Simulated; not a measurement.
A series of calculations on C₂H₈OSSi

### Relaxation

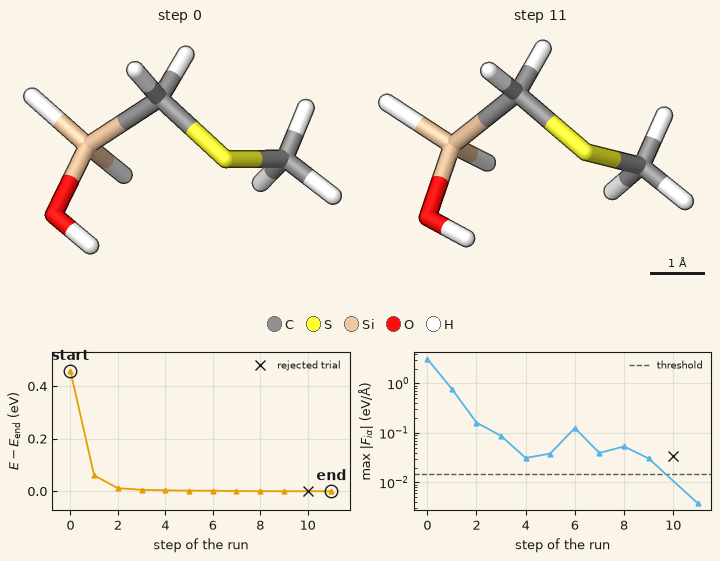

First and last geometry of a relaxation of C₂H₈OSSi, with the history of the run. A stick model, seen face on.

The run was meant to prepare an end point of a later path (torsion) calculation, from a guessed geometry; whether the relaxed structure still is that end point isn't judged here.

These are results of RKS CAM-B3LYP-D4/6-31G*, not measurements. (no spin polarisation; force threshold 0.015 eV/Å; at most 40 steps)

Question: Read the history and describe the run.

Answer: It converged. An H atom moves most after the best rigid fit: 0.33 Å. By element the largest moves are H 0.33 Å, O 0.27 Å, S 0.16 Å, C 0.15 Å, Si 0.14 Å. Near-neighbour distances that change, for instance: C–H 1.170 → 1.092 Å, H–Si 1.558 → 1.488 Å, C–H 1.150 → 1.095 Å, H–O 1.021 → 0.969 Å. Bond angles that change, for instance: C–Si–O 115.6° → 108.4°, O–Si–H 106.3° → 112.4°, C–Si–H 104.6° → 108.8°. Over 10 accepted moves (11 points after the start) the energy falls by 0.458 eV. Largest force component: 3.1 eV/Å at the start, 0.0038 eV/Å at the end. The line search rejected the trial step at point 10 of the run, counted from 0. The run took 63 s on 2 threads of Intel(R) Xeon(R) Platinum 8488C (Sapphire Rapids), with other jobs on the host, peak memory 0.29 GiB.

### Relaxation

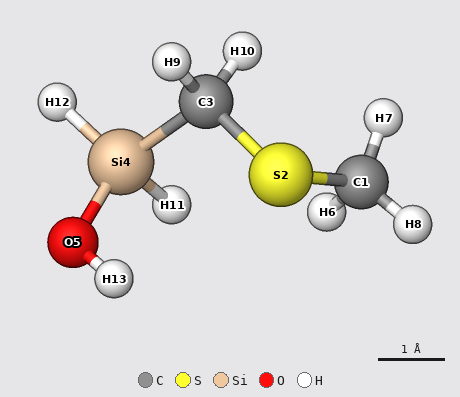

Starting structure of C₂H₈OSSi. A ball-and-stick model, seen face on.

The run was meant to prepare an end point of a later path (torsion) calculation, from a guessed geometry; whether the relaxed structure still is that end point isn't judged here.

The calculation used RKS CAM-B3LYP-D4/6-31G* in the program.

Input file:
```yaml
crystal:
  periodic: [false, false, false]
  atoms:
    - { symbol: C, position_ang: [-1.6731, 0.7426, 0.9711] }
    - { symbol: S, position_ang: [-0.0192, 1.3586, 0.737] }
    - { symbol: C, position_ang: [-0.32146, 2.23931, -0.81561] }
    - { symbol: Si, position_ang: [-0.78742, 4.00999, -0.54249] }
    - { symbol: O, position_ang: [0.14111, 4.82788, 0.52798] }
    - { symbol: H, position_ang: [-2.3788, 1.672, 1.0541] }
    - { symbol: H, position_ang: [-2.0245, 0.2036, 0.1022] }
    - { symbol: H, position_ang: [-1.7678, 0.2055, 1.863] }
    - { symbol: H, position_ang: [0.67788, 2.2168, -1.38392] }
    - { symbol: H, position_ang: [-0.99944, 1.66506, -1.47111] }
    - { symbol: H, position_ang: [-2.21552, 3.94957, 0.07616] }
    - { symbol: H, position_ang: [-0.9107, 4.7261, -1.80149] }
    - { symbol: H, position_ang: [0.42143, 4.28667, 1.34725] }
basis:
  gaussian: { orbitals: "6-31G*" }
hamiltonian:
  xc: cam_b3lyp
  dispersion: d4
relax:
  f_tol: 0.015
  max_steps: 40
```

Launched with:
```bash
dft run input.yaml --threads 2 --pin off --max-ram 3072MiB --backend cpu --events-out ev --progress --plain --runs-dir out
```

> Where does the relaxation end?

H13 moves most after the best rigid fit: 0.34 Å. Largest moves by element: H 0.34 Å, O 0.26 Å, C 0.16 Å, S 0.15 Å, Si 0.12 Å. Among the contacts that change: C1–H6 1.170 → 1.092 Å, Si4–H11 1.558 → 1.488 Å, C3–H9 1.150 → 1.095 Å, O5–H13 1.021 → 0.970 Å. Bond angles that change, for instance: C3–Si4–O5 115.6° → 108.4°, O5–Si4–H11 106.3° → 112.4°, S2–C1–H6 107.1° → 112.2°. After 11 geometry steps the energy has fallen by 11.2 kcal/mol. The largest force component goes from 3.3 to 0.0056 eV/Å.

The structure at the end:

```xyz
13

C    -1.6825    0.8794    1.0462
S     0.0268    1.2996    0.6063
C    -0.2549    2.2505   -0.9324
Si   -0.9023    3.9819   -0.5521
O     0.0241    4.6311    0.6551
H    -2.2937    1.7673    1.2190
H    -2.1419    0.2680    0.2656
H    -1.6415    0.2967    1.9684
H     0.7266    2.3264   -1.4107
H    -0.8940    1.6751   -1.6103
H    -2.3390    3.8855   -0.1755
H    -0.7771    4.8642   -1.7353
H     0.2919    3.9780    1.3197
```

The end point in the same view:

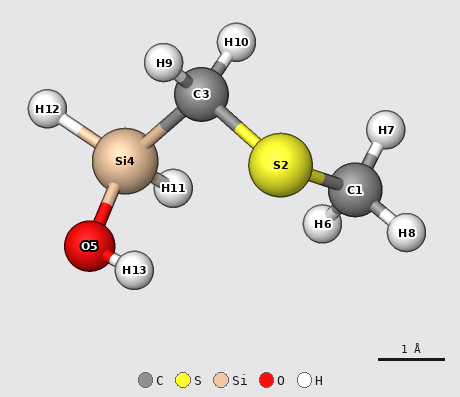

### Path

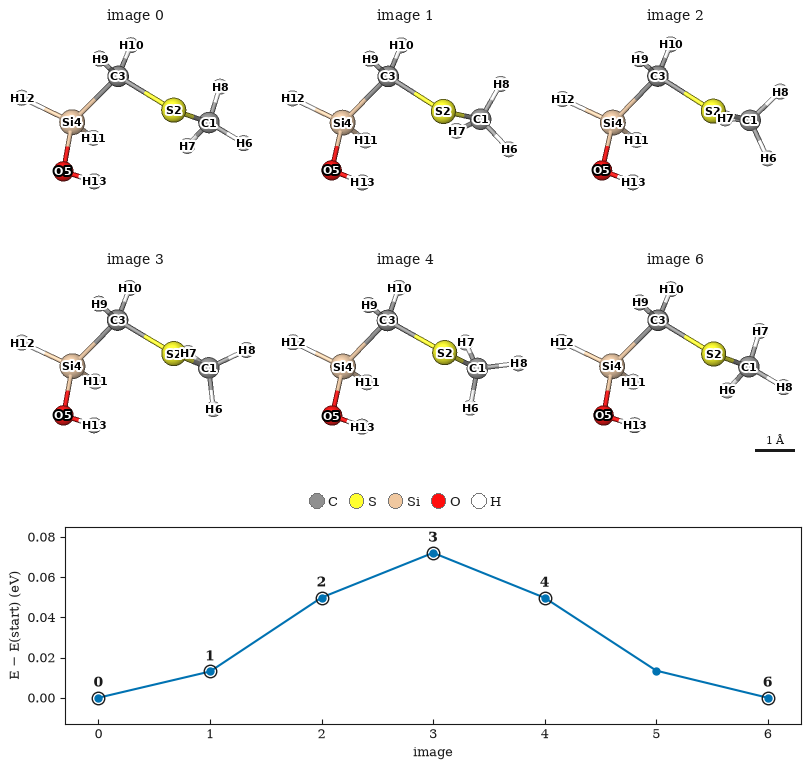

NEB run on C$_{2}$H$_{8}$OSSi. Images are numbered from 0 (start) to 6 (end). A ball-and-stick model, seen face on.

Theory: RKS CAM-B3LYP-D4/6-31G*. Settings: 5 movable images; climbing image; force threshold 0.05 eV/Å; iteration limit 52; starting path through a guess of the saddle point.

Describe the mechanism and the energy profile.

Answer. The motion is a rotation about the C1–S2 bond by about 120°. No bond forms or breaks between the ends. Among the angles between lasting bonds that change up to the highest image: S2–C1–H6 107.0° → 110.6°, S2–C1–H7 112.2° → 110.0°. The two ends have the same energy, and the highest point, image 3, lies 0.072 eV above the start. The band converged in 8 iterations, with a climbing image at the top.

Cost: 2.1 min on 2 threads of Intel(R) Xeon(R) Platinum 8488C (Sapphire Rapids), on a shared host, peak memory 0.29 GiB.
